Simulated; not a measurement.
## Molecular dynamics of C$_{2}$H$_{5}$FN$_{2}$S (part 3 of 4)

The same run, continued: C$_{2}$H$_{5}$FN$_{2}$S; UKS PBE0-D4/STO-3G. It belongs to a series of runs on one base structure; here: dynamics from the last frame of an earlier run.

Geometry of the input (Å):
```
N  -1.4952  -0.9465  0.7750
C  -0.2133  -0.2065  0.9709
S  1.5623  -0.6497  0.9423
C  0.6089  0.6465  -0.1828
N  0.3387  0.3461  -1.7110
F  1.2493  1.7759  0.2131
H  -1.5298  -1.7292  1.3256
H  -1.6812  -1.3027  -0.1748
H  -0.2475  0.2293  1.9236
H  -0.0184  1.5186  -1.8954
H  1.2896  0.3481  -2.2346
```

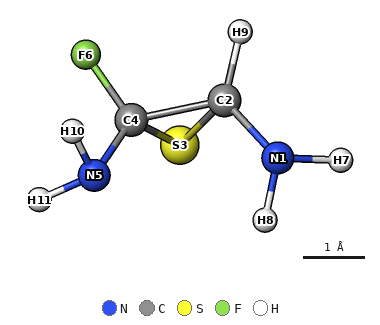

Fig. 1: The geometry at step 45 of the log (ball-and-stick view, seen at a tilt; atoms are numbered from 1 in the order of the input).

## Trajectory as extended XYZ, continued
```
11
Properties=species:S:1:pos:R:3:forces:R:3 step=28 time_fs=14.0 energy=-18449.09076 temperature=942.4
N    -1.4899   -0.9450    0.7025    2.9307  -1.2865   2.4563
C    -0.2354   -0.1023    1.0005   -2.0044   1.9170   1.2293
S     1.5620   -0.6527    0.8970   -0.8195  -2.2049   1.1262
C     0.6352    0.4458   -0.0813    0.3921   4.8247  -2.9272
N     0.3388    0.4496   -1.5895    2.9969 -10.3155   4.3525
F     1.2186    1.7558    0.1476   -1.2776  -0.5245  -0.0020
H    -1.3577   -1.6724    1.6185   -0.8112   1.5070  -3.5112
H    -1.1314   -1.4549   -0.1874   -0.6112  -0.5288   1.0238
H    -0.6041    0.7544    1.7017    1.3733  -1.8816  -0.4541
H     0.0543    1.2868   -1.8547   -2.4761   8.2234  -1.9901
H     1.3169    0.3151   -1.9009    0.3070   0.2696  -1.3034
11
Properties=species:S:1:pos:R:3:forces:R:3 step=29 time_fs=14.5 energy=-18449.31151 temperature=1124.6
N    -1.4858   -0.9458    0.6983    2.8885  -1.3245   2.4505
C    -0.2365   -0.0933    1.0047   -1.8822   1.6181   0.9098
S     1.5605   -0.6546    0.8949   -0.7887  -2.2130   1.2605
C     0.6398    0.4456   -0.0801    0.3173   4.7038  -2.8463
N     0.3415    0.4479   -1.5814    2.3396  -8.8651   3.5731
F     1.2143    1.7546    0.1444   -1.1471  -0.3692   0.0618
H    -1.3565   -1.6678    1.6166   -0.8167   1.4936  -3.4520
H    -1.1319   -1.4762   -0.1866   -0.5450  -0.2823   1.1613
H    -0.6025    0.7653    1.7002    1.3021  -1.8609  -0.4093
H     0.0478    1.3061   -1.8302   -1.9584   6.7731  -1.5111
H     1.3141    0.3145   -1.9132    0.2905   0.3264  -1.1982
11
Properties=species:S:1:pos:R:3:forces:R:3 step=31 time_fs=15.5 energy=-18449.94558 temperature=1656.4
N    -1.4763   -0.9480    0.6912    2.6854  -0.9888   2.0449
C    -0.2398   -0.0744    1.0135   -1.3969   0.6606  -0.0526
S     1.5573   -0.6588    0.8909   -0.7809  -2.1670   1.4824
C     0.6493    0.4480   -0.0793    0.2394   4.2991  -2.4361
N     0.3477    0.4405   -1.5636    0.0720  -3.4637   1.3308
F     1.2054    1.7519    0.1380   -0.8523   0.0335   0.2078
H    -1.3600   -1.6483    1.5886   -0.7703   1.1022  -2.7409
H    -1.1365   -1.5203   -0.1764   -0.3648   0.1874   1.2245
H    -0.5903    0.7741    1.6945    0.9960  -1.4626  -0.0590
H     0.0231    1.3869   -1.7903   -0.0030   1.3196  -0.1525
H     1.3105    0.3159   -1.9459    0.1753   0.4797  -0.8493
11
Properties=species:S:1:pos:R:3:forces:R:3 step=32 time_fs=16.0 energy=-18450.10293 temperature=1791.9
N    -1.4708   -0.9494    0.6881    2.5276  -0.5555   1.5909
C    -0.2419   -0.0647    1.0179   -1.0541   0.0005  -0.6801
S     1.5556   -0.6612    0.8891   -0.8007  -2.1129   1.5655
C     0.6542    0.4505   -0.0797    0.2165   4.0186  -2.1352
N     0.3509    0.4356   -1.5542   -0.8377  -1.1886   0.3608
F     1.2008    1.7506    0.1349   -0.6898   0.2773   0.2849
H    -1.3645   -1.6342    1.5642   -0.7175   0.6824  -2.0235
H    -1.1403   -1.5419   -0.1669   -0.2497   0.3923   1.1338
H    -0.5804    0.7729    1.6912    0.7677  -1.0859   0.2449
H     0.0095    1.4354   -1.7717    0.7993  -0.9752   0.2600
H     1.3094    0.3183   -1.9656    0.0384   0.5471  -0.6019
11
Properties=species:S:1:pos:R:3:forces:R:3 step=34 time_fs=17.0 energy=-18450.01010 temperature=1715.8
N    -1.4585   -0.9523    0.6828    2.1257   0.9881   0.0464
C    -0.2467   -0.0454    1.0262   -0.2551  -1.5944  -2.1185
S     1.5521   -0.6664    0.8858   -0.8756  -1.9486   1.6706
C     0.6640    0.4579   -0.0816    0.1634   3.3017  -1.4110
N     0.3569    0.4255   -1.5354   -1.7884   1.5749  -1.1685
F     1.1913    1.7480    0.1288   -0.3374   0.8477   0.4403
H    -1.3786   -1.6027    1.5033   -0.5733  -0.7076   0.2743
H    -1.1493   -1.5820   -0.1402    0.0305   0.6972   0.6887
H    -0.5558    0.7639    1.6873    0.2175  -0.0697   1.0473
H    -0.0106    1.5215   -1.7321    1.6629  -3.6983   0.5257
H     1.3070    0.3270   -2.0086   -0.3703   0.6091   0.0048
11
Properties=species:S:1:pos:R:3:forces:R:3 step=35 time_fs=17.5 energy=-18449.82184 temperature=1556.8
N    -1.4518   -0.9537    0.6802    1.9075   2.0478  -0.9562
C    -0.2492   -0.0362    1.0298    0.1462  -2.4199  -2.8311
S     1.5502   -0.6692    0.8843   -0.9236  -1.8425   1.6930
C     0.6689    0.4627   -0.0830    0.1260   2.8658  -1.0093
N     0.3594    0.4208   -1.5263   -1.9568   2.3096  -1.7983
F     1.1865    1.7469    0.1258   -0.1487   1.1744   0.5180
H    -1.3878   -1.5885    1.4723   -0.5135  -1.6119   1.7515
H    -1.1538   -1.5997   -0.1241    0.1965   0.7774   0.3426
H    -0.5423    0.7585    1.6885   -0.0558   0.4639   1.4683
H    -0.0151    1.5525   -1.7104    1.8125  -4.3599   0.4914
H     1.3048    0.3335   -2.0304   -0.5903   0.5952   0.3302
11
Properties=species:S:1:pos:R:3:forces:R:3 step=36 time_fs=18.0 energy=-18449.60861 temperature=1377.7
N    -1.4448   -0.9546    0.6774    1.7012   3.1086  -1.8653
C    -0.2517   -0.0274    1.0328    0.5057  -3.1442  -3.4372
S     1.5483   -0.6722    0.8830   -0.9726  -1.7236   1.6965
C     0.6739    0.4680   -0.0847    0.0799   2.3791  -0.5932
N     0.3616    0.4165   -1.5175   -2.0206   2.7870  -2.3594
F     1.1816    1.7459    0.1229    0.0469   1.5279   0.5954
H    -1.3982   -1.5782    1.4455   -0.4950  -2.4609   3.1737
H    -1.1579   -1.6155   -0.1071    0.3795   0.7985  -0.0640
H    -0.5290    0.7542    1.6933   -0.2834   0.9016   1.8136
H    -0.0152    1.5731   -1.6876    1.8401  -4.7249   0.3979
H     1.3011    0.3415   -2.0515   -0.7819   0.5510   0.6421
11
Properties=species:S:1:pos:R:3:forces:R:3 step=38 time_fs=19.0 energy=-18449.40484 temperature=1207.1
N    -1.4299   -0.9548    0.6708    1.3120   4.1402  -2.1688
C    -0.2563   -0.0119    1.0367    1.0119  -3.9160  -3.9983
S     1.5442   -0.6785    0.8807   -1.0538  -1.4576   1.6534
C     0.6839    0.4799   -0.0882   -0.0351   1.2572   0.2505
N     0.3649    0.4094   -1.5011   -2.0174   3.2432  -3.2511
F     1.1720    1.7446    0.1172    0.4522   2.3041   0.7460
H    -1.4227   -1.5765    1.4170   -0.5921  -2.9440   4.4590
H    -1.1629   -1.6415   -0.0747    0.7781   0.6737  -0.9110
H    -0.5048    0.7527    1.7164   -0.4957   1.1513   1.9754
H    -0.0024    1.5801   -1.6395    1.6333  -4.8324   0.0968
H     1.2878    0.3612   -2.0883   -0.9935   0.3803   1.1480
11
Properties=species:S:1:pos:R:3:forces:R:3 step=39 time_fs=19.5 energy=-18449.49478 temperature=1281.4
N    -1.4221   -0.9538    0.6670    1.0558   3.7652  -1.2820
C    -0.2583   -0.0053    1.0375    1.1586  -3.8836  -3.8657
S     1.5420   -0.6819    0.8798   -1.0788  -1.3156   1.6118
C     0.6888    0.4863   -0.0900   -0.1007   0.6269   0.6627
N     0.3661    0.4066   -1.4938   -1.9842   3.2468  -3.5517
F     1.1672    1.7443    0.1146    0.6565   2.7173   0.8164
H    -1.4370   -1.5863    1.4185   -0.6233  -2.2888   3.9365
H    -1.1628   -1.6519   -0.0612    0.9689   0.5667  -1.2506
H    -0.4944    0.7560    1.7350   -0.4740   0.9022   1.7134
H     0.0100    1.5661   -1.6149    1.4089  -4.5958  -0.1023
H     1.2777    0.3725   -2.1029   -0.9877   0.2587   1.3115
11
Properties=species:S:1:pos:R:3:forces:R:3 step=41 time_fs=20.5 energy=-18449.82748 temperature=1558.4
N    -1.4060   -0.9501    0.6588    0.2987   1.8844   1.3742
C    -0.2616    0.0056    1.0368    1.3430  -3.2252  -2.9382
S     1.5374   -0.6888    0.8782   -1.0934  -1.0274   1.5043
C     0.6987    0.4994   -0.0929   -0.2385  -0.7402   1.4302
N     0.3674    0.4027   -1.4809   -1.7951   2.5363  -3.7753
F     1.1580    1.7449    0.1096    1.0503   3.5535   0.9369
H    -1.4699   -1.6197    1.4470   -0.4195  -0.0357   1.5317
H    -1.1554   -1.6690   -0.0439    1.2378   0.4364  -1.5360
H    -0.4768    0.7682    1.7835   -0.2935  -0.0706   0.6697
H     0.0442    1.5065   -1.5670    0.6350  -3.2662  -0.6040
H     1.2506    0.3967   -2.1224   -0.7247  -0.0454   1.4064
11
Properties=species:S:1:pos:R:3:forces:R:3 step=42 time_fs=21.0 energy=-18449.90759 temperature=1624.3
N    -1.3979   -0.9476    0.6550   -0.1388   0.8577   2.4818
C    -0.2628    0.0101    1.0354    1.4231  -2.7843  -2.3077
S     1.5350   -0.6924    0.8776   -1.0837  -0.8872   1.4452
C     0.7036    0.5057   -0.0941   -0.3086  -1.4490   1.7712
N     0.3676    0.4015   -1.4754   -1.5739   1.5856  -3.6739
F     1.1536    1.7459    0.1072    1.2310   3.9539   0.9818
H    -1.4880   -1.6379    1.4683   -0.1979   1.0230   0.2871
H    -1.1473   -1.6760   -0.0406    1.2861   0.4717  -1.4522
H    -0.4692    0.7747    1.8109   -0.1934  -0.6072   0.0454
H     0.0641    1.4639   -1.5448    0.0225  -1.9424  -0.9033
H     1.2343    0.4088   -2.1271   -0.4663  -0.2218   1.3246
11
Properties=species:S:1:pos:R:3:forces:R:3 step=43 time_fs=21.5 energy=-18449.85131 temperature=1574.4
N    -1.3897   -0.9450    0.6516   -0.5486  -0.0419   3.2294
C    -0.2638    0.0140    1.0337    1.5084  -2.3712  -1.6710
S     1.5325   -0.6961    0.8771   -1.0624  -0.7536   1.3865
C     0.7085    0.5118   -0.0948   -0.3799  -2.1431   2.0744
N     0.3675    0.4006   -1.4706   -1.2242   0.0550  -3.4342
F     1.1493    1.7473    0.1050    1.3948   4.3242   1.0132
H    -1.5066   -1.6537    1.4904    0.0562   1.8449  -0.7448
H    -1.1362   -1.6818   -0.0408    1.2711   0.5835  -1.2400
H    -0.4620    0.7797    1.8383   -0.1114  -1.0782  -0.5495
H     0.0841    1.4167   -1.5249   -0.7757  -0.0135  -1.2172
H     1.2168    0.4204   -2.1286   -0.1284  -0.4061   1.1533
11
Properties=species:S:1:pos:R:3:forces:R:3 step=45 time_fs=22.5 energy=-18449.31831 temperature=1124.7
N    -1.3738   -0.9400    0.6465   -1.1633  -1.3432   3.7219
C    -0.2648    0.0204    1.0292    1.6855  -1.7722  -0.5683
S     1.5273   -0.7036    0.8764   -0.9815  -0.5188   1.2782
C     0.7179    0.5226   -0.0950   -0.5301  -3.3358   2.5314
N     0.3667    0.3983   -1.4627   -0.2613  -4.5098  -2.6757
F     1.1413    1.7519    0.1010    1.6575   4.9156   1.0380
H    -1.5429   -1.6707    1.5272    0.5444   2.7572  -2.0755
H    -1.1050   -1.6888   -0.0494    1.0782   0.9547  -0.5888
H    -0.4484    0.7811    1.8881   -0.0196  -1.6955  -1.4846
H     0.1162    1.3282   -1.4944   -2.7455   5.2902  -1.7505
H     1.1819    0.4402   -2.1240    0.7358  -0.7424   0.5739
11
Properties=species:S:1:pos:R:3:forces:R:3 step=46 time_fs=23.0 energy=-18449.01825 temperature=876.3
N    -1.3661   -0.9378    0.6449   -1.3457  -1.7434   3.6040
C    -0.2648    0.0230    1.0268    1.7643  -1.6083  -0.1489
S     1.5246   -0.7074    0.8762   -0.9201  -0.4232   1.2323
C     0.7224    0.5270   -0.0944   -0.6091  -3.7469   2.6588
N     0.3662    0.3962   -1.4594    0.0328  -6.4553  -2.2706
F     1.1376    1.7551    0.0992    1.7529   5.1113   1.0412
H    -1.5593   -1.6697    1.5388    0.7459   2.9159  -2.4245
H    -1.0854   -1.6891   -0.0563    0.9213   1.1508  -0.2309
H    -0.4417    0.7760    1.9081   -0.0065  -1.8282  -1.7874
H     0.1235    1.2997   -1.4852   -3.5473   7.4800  -1.8884
H     1.1665    0.4476   -2.1193    1.2114  -0.8529   0.2144
11
Properties=species:S:1:pos:R:3:forces:R:3 step=48 time_fs=24.0 energy=-18449.06397 temperature=913.9
N    -1.3515   -0.9343    0.6435   -1.4485  -2.0277   2.9232
C    -0.2637    0.0273    1.0219    1.8693  -1.5447   0.3803
S     1.5189   -0.7151    0.8761   -0.7546  -0.2869   1.1636
C     0.7311    0.5335   -0.0915   -0.7727  -4.0383   2.6548
N     0.3652    0.3886   -1.4540   -0.7697  -5.6817  -1.7036
F     1.1309    1.7635    0.0959    1.8717   5.2602   1.0590
H    -1.5864   -1.6468    1.5442    1.0196   2.7810  -2.6104
H    -1.0400   -1.6811   -0.0708    0.5392   1.4206   0.3977
H    -0.4283    0.7527    1.9349   -0.0291  -1.7667  -2.0331
H     0.1121    1.2976   -1.4803   -3.5282   6.7540  -1.8283
H     1.1456    0.4562   -2.1091    2.0031  -0.8699  -0.4031
11
Properties=species:S:1:pos:R:3:forces:R:3 step=49 time_fs=24.5 energy=-18449.38086 temperature=1177.8
N    -1.3445   -0.9330    0.6436   -1.3575  -1.8812   2.3992
C    -0.2626    0.0290    1.0195    1.8853  -1.6398   0.4760
S     1.5160   -0.7190    0.8762   -0.6519  -0.2484   1.1401
C     0.7352    0.5356   -0.0892   -0.8614  -3.9072   2.5301
N     0.3646    0.3833   -1.4518   -1.6893  -3.3189  -1.6416
F     1.1279    1.7687    0.0945    1.8937   5.2015   1.0715
H    -1.5965   -1.6252    1.5376    1.0694   2.4987  -2.4460
H    -1.0152   -1.6721   -0.0770    0.3312   1.4574   0.6317
H    -0.4217    0.7346    1.9411   -0.0602  -1.5831  -1.9660
H     0.0934    1.3225   -1.4846   -2.7399   4.2008  -1.6501
H     1.1419    0.4574   -2.1051    2.1805  -0.7798  -0.5448
11
Properties=species:S:1:pos:R:3:forces:R:3 step=50 time_fs=25.0 energy=-18449.70659 temperature=1453.0
N    -1.3378   -0.9321    0.6442   -1.1545  -1.5084   1.7344
C    -0.2612    0.0304    1.0173    1.8739  -1.8175   0.4469
S     1.5131   -0.7229    0.8764   -0.5379  -0.2296   1.1218
C     0.7392    0.5369   -0.0864   -0.9570  -3.6145   2.3452
N     0.3637    0.3773   -1.4498   -2.5400  -0.8429  -1.7582
F     1.1252    1.7745    0.0932    1.8893   5.0504   1.0776
H    -1.6040   -1.5976    1.5251    1.0361   2.0549  -2.0751
H    -0.9895   -1.6597   -0.0817    0.1222   1.4152   0.7973
H    -0.4152    0.7127    1.9425   -0.1032  -1.3017  -1.7620
H     0.0681    1.3573   -1.4927   -1.7705   1.4469  -1.4033
H     1.1434    0.4567   -2.1025    2.1413  -0.6528  -0.5244
11
Properties=species:S:1:pos:R:3:forces:R:3 step=52 time_fs=26.0 energy=-18450.04867 temperature=1746.2
N    -1.3249   -0.9310    0.6459   -0.3435   0.0164  -0.1724
C    -0.2571    0.0320    1.0130    1.7811  -2.3987  -0.0114
S     1.5070   -0.7307    0.8770   -0.2844  -0.2453   1.0955
C     0.7465    0.5373   -0.0796   -1.1555  -2.6755   1.8642
N     0.3604    0.3653   -1.4469   -3.3078   2.5165  -2.3816
F     1.1204    1.7881    0.0911    1.8048   4.4914   1.0520
H    -1.6118   -1.5292    1.4867    0.6055   0.5963  -0.5315
H    -0.9378   -1.6249   -0.0851   -0.2654   1.0801   0.8963
H    -0.4032    0.6605    1.9337   -0.2243  -0.4653  -0.9177
H     0.0069    1.4320   -1.5185   -0.0613  -2.5224  -0.8376
H     1.1612    0.4509   -2.1005    1.4508  -0.3936  -0.0556
11
Properties=species:S:1:pos:R:3:forces:R:3 step=53 time_fs=26.5 energy=-18450.03016 temperature=1731.5
N    -1.3186   -0.9305    0.6469    0.2712   1.1541  -1.4494
C    -0.2545    0.0321    1.0109    1.7148  -2.7659  -0.4209
S     1.5040   -0.7347    0.8774   -0.1485  -0.2745   1.0850
C     0.7498    0.5367   -0.0755   -1.2484  -2.0950   1.5891
N     0.3580    0.3599   -1.4460   -3.2246   3.3471  -2.7542
F     1.1183    1.7958    0.0902    1.7305   4.1055   1.0198
H    -1.6132   -1.4919    1.4645    0.1621  -0.4087   0.6826
H    -0.9127   -1.6033   -0.0836   -0.4233   0.7868   0.8202
H    -0.3979    0.6321    1.9253   -0.3006   0.0587  -0.2929
H    -0.0248    1.4622   -1.5347    0.5554  -3.6183  -0.5701
H     1.1758    0.4465   -2.1000    0.9114  -0.2898   0.2907
11
Properties=species:S:1:pos:R:3:forces:R:3 step=54 time_fs=27.0 energy=-18449.90833 temperature=1629.6
N    -1.3122   -0.9298    0.6476    0.9633   2.4205  -2.8297
C    -0.2516    0.0317    1.0087    1.6469  -3.1315  -0.8909
S     1.5009   -0.7387    0.8779   -0.0073  -0.3138   1.0744
C     0.7529    0.5357   -0.0712   -1.3326  -1.4780   1.2965
N     0.3549    0.3550   -1.4456   -2.9430   3.7873  -3.0784
F     1.1165    1.8040    0.0894    1.6401   3.6677   0.9783
H    -1.6143   -1.4555    1.4439   -0.4089  -1.4855   2.0775
H    -0.8885   -1.5799   -0.0802   -0.5399   0.4140   0.6574
H    -0.3933    0.6039    1.9163   -0.3816   0.6061   0.4135
H    -0.0551    1.4838   -1.5523    1.0258  -4.2818  -0.3294
H     1.1926    0.4413   -2.0989    0.3372  -0.2051   0.6308
11
Properties=species:S:1:pos:R:3:forces:R:3 step=56 time_fs=28.0 energy=-18449.60425 temperature=1377.2
N    -1.2989   -0.9269    0.6473    1.9323   4.4156  -4.6622
C    -0.2448    0.0289    1.0036    1.5167  -3.5907  -1.6033
S     1.4948   -0.7467    0.8791    0.2994  -0.4091   1.0468
C     0.7582    0.5328   -0.0617   -1.4746  -0.2231   0.6581
N     0.3475    0.3472   -1.4464   -2.1130   3.9500  -3.4194
F     1.1135    1.8217    0.0883    1.4273   2.6970   0.8796
H    -1.6207   -1.3957    1.4207   -1.4086  -2.9874   4.1318
H    -0.8443   -1.5312   -0.0691   -0.6026  -0.5286   0.0937
H    -0.3871    0.5531    1.9029   -0.5101   1.5225   1.6852
H    -0.1077    1.4954   -1.5894    1.6348  -4.7717   0.0657
H     1.2273    0.4297   -2.0914   -0.7016  -0.0744   1.1241
11
Properties=species:S:1:pos:R:3:forces:R:3 step=57 time_fs=28.5 energy=-18449.58115 temperature=1358.1
N    -1.2917   -0.9244    0.6460    1.8039   4.6863  -4.4134
C    -0.2409    0.0264    1.0007    1.4403  -3.5472  -1.5914
S     1.4918   -0.7508    0.8798    0.4702  -0.4594   1.0269
C     0.7605    0.5312   -0.0568   -1.5358   0.3796   0.3102
N     0.3431    0.3444   -1.4477   -1.6629   3.7935  -3.3988
F     1.1122    1.8311    0.0879    1.3124   2.1926   0.8280
H    -1.6284   -1.3758    1.4231   -1.4633  -3.0036   4.0434
H    -0.8244   -1.5082   -0.0629   -0.5458  -1.0515  -0.2657
H    -0.3857    0.5327    1.9016   -0.5243   1.7587   2.0035
H    -0.1284    1.4842   -1.6079    1.8090  -4.7285   0.2212
H     1.2427    0.4236   -2.0838   -1.1037  -0.0203   1.2360
11
Properties=species:S:1:pos:R:3:forces:R:3 step=59 time_fs=29.5 energy=-18449.86237 temperature=1593.1
N    -1.2766   -0.9171    0.6413    0.2306   3.8134  -1.8520
C    -0.2323    0.0193    0.9938    1.2198  -2.7969  -0.4813
S     1.4858   -0.7590    0.8815    0.8452  -0.5506   0.9688
C     0.7640    0.5285   -0.0468   -1.6525   1.4742  -0.4443
N     0.3337    0.3405   -1.4520   -0.7376   3.0111  -2.9408
F     1.1102    1.8507    0.0874    1.0802   1.2026   0.7302
H    -1.6536   -1.3566    1.4545   -0.4830  -1.8160   1.6733
H    -0.7882   -1.4708   -0.0531   -0.3775  -1.9710  -0.9009
H    -0.3867    0.5045    1.9132   -0.3969   1.6543   1.6441
H    -0.1567    1.4285   -1.6430    1.8802  -4.0937   0.4295
H     1.2649    0.4113   -2.0598   -1.6083   0.0726   1.1732
11
Properties=species:S:1:pos:R:3:forces:R:3 step=60 time_fs=30.0 energy=-18450.04610 temperature=1748.0
N    -1.2689   -0.9124    0.6384   -0.7921   3.0276  -0.4204
C    -0.2277    0.0149    0.9902    1.0815  -2.1778   0.5105
S     1.4829   -0.7632    0.8825    1.0410  -0.5853   0.9295
C     0.7653    0.5275   -0.0419   -1.7141   1.9507  -0.8462
N     0.3287    0.3395   -1.4549   -0.2095   2.2812  -2.4816
F     1.1094    1.8607    0.0873    0.9668   0.7326   0.6859
H    -1.6687   -1.3544    1.4780    0.2377  -1.0706   0.1593
H    -0.7716   -1.4587   -0.0512   -0.3588  -2.2484  -1.0487
H    -0.3887    0.4966    1.9254   -0.2664   1.3831   1.0528
H    -0.1640    1.3854   -1.6592    1.7131  -3.4020   0.4522
H     1.2705    0.4054   -2.0435   -1.6992   0.1089   1.0065
```

Time and hardware: the PBE0-D4/STO-3G dynamics run behind this (11 atoms in its input) took 10 min of wall time on one thread of Intel Xeon Platinum 8259CL (Skylake/Cascade Lake), with a peak memory of 0.17 GiB. Launch command: `dft run input.yaml --threads 1 --pin off --max-ram 2048MiB --backend cpu --events-out ev --progress --plain --runs-dir out`. The host was shared, so the time is rough. The program was a development build.
